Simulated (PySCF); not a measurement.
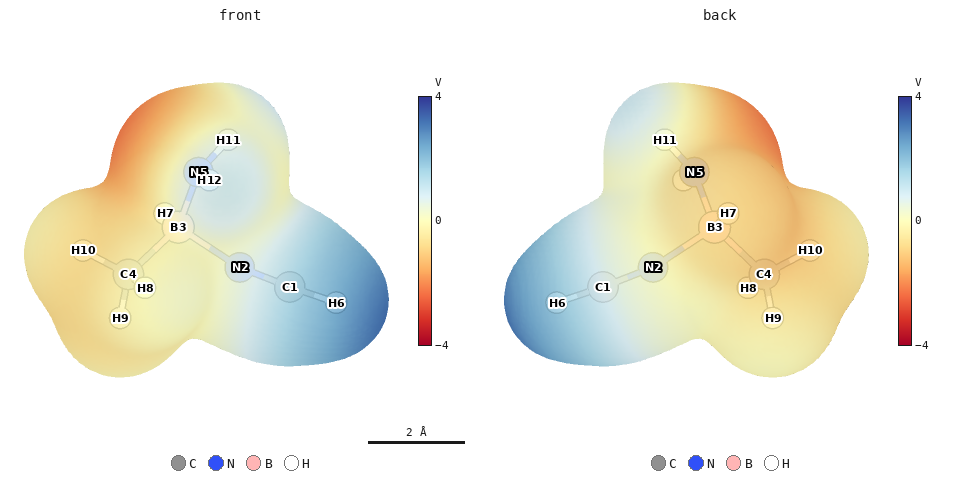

Figure. C₂H₇BN₂. The molecular electrostatic potential painted on the density surface at 0.002 e/bohr³, seen from the front and from behind; the colour scale runs from red (negative) to blue (positive).

Geometry: GFN2-xTB.

These are results of PySCF, PBE0/def2-SVPD, SCF density, gas phase, not measurements.

The calculation's input:

```
{"job": {"kind": "uv", "xc": "PBE0", "basis": "def2-SVPD", "nstates": 8, "ntriplets": 3}, "charge": 0, "multiplicity": 1}
C     -0.864834     2.080312    -0.042165
N     -0.480706     1.086399     0.388526
B      0.331488    -0.221640     0.538802
C     -0.684909    -1.374434     0.005934
N      1.497288    -0.001918    -0.348534
H     -1.169784     2.993982    -0.472674
H      0.610157    -0.281843     1.690881
H     -0.954929    -1.231425    -1.038942
H     -1.604196    -1.408780     0.585427
H     -0.207472    -2.346103     0.088549
H      2.192901     0.674356    -0.079190
H      1.336194     0.030408    -1.342640
```

Launched as:

```sh
OMP_NUM_THREADS=1 python probes_run.py task.json out
```

### Where is the surface potential most negative and most positive?

The most negative region (about −2.2 V) lies over N5, the most positive (about +3.2 V) over H6. N5 is a likely acceptor of a hydrogen bond.

### What dipole moment does the calculation give?

Its dipole moment is 5.98 D.

Timing: the TDDFT PBE0/def2-SVPD run behind this (12 atoms in its input) took 32 s of wall time on one thread of Arm Neoverse N1, with a peak memory of 0.64 GiB. The host was shared with other jobs, which can slow a run.
